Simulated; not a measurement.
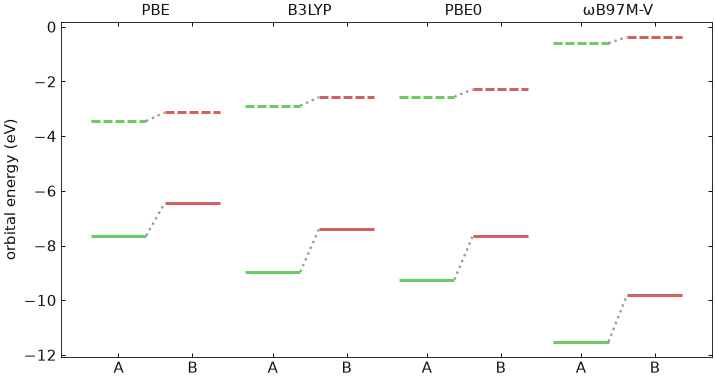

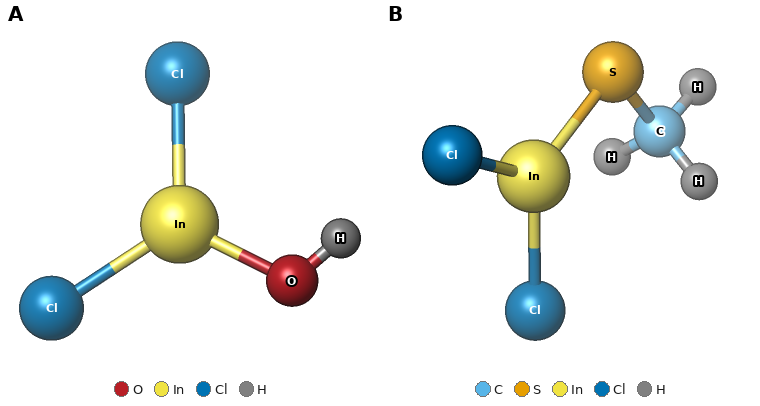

One change: A, InHOCl₂ (SMILES [OH][In]([Cl])[Cl]), becomes B, CH₃Cl₂InS (SMILES C[S][In]([Cl])[Cl]). OH on In is replaced by CH₃S (bound through S). HOMO (solid) and LUMO (dashed) computed in def2-TZVPP at PBE0-D4/def2-TZVP geometries, both minima by their frequencies, gas phase.

> What does the change do to HOMO and LUMO?

PBE: the HOMO rises by 1.20 eV, the LUMO rises by 0.32 eV, and the separation goes from 4.19 to 3.32 eV. B3LYP: the HOMO rises by 1.55 eV, the LUMO rises by 0.32 eV, and the separation goes from 6.08 to 4.84 eV. PBE0: the HOMO rises by 1.60 eV, the LUMO rises by 0.28 eV, and the separation goes from 6.68 to 5.36 eV. ωB97M-V: the HOMO rises by 1.70 eV, the LUMO rises by 0.23 eV, and the separation goes from 10.92 to 9.44 eV.

> Do the functionals agree on the effect?

They agree on the direction for both levels; the HOMO shift lies between 1.20 and 1.70 eV and the LUMO shift between 0.23 and 0.32 eV, while the separations themselves differ by up to 6.7 eV between functionals.

Caveats: core potentials past krypton; spin-orbit coupling is left out, and with In it can shift these values; one conformer of each flexible molecule.
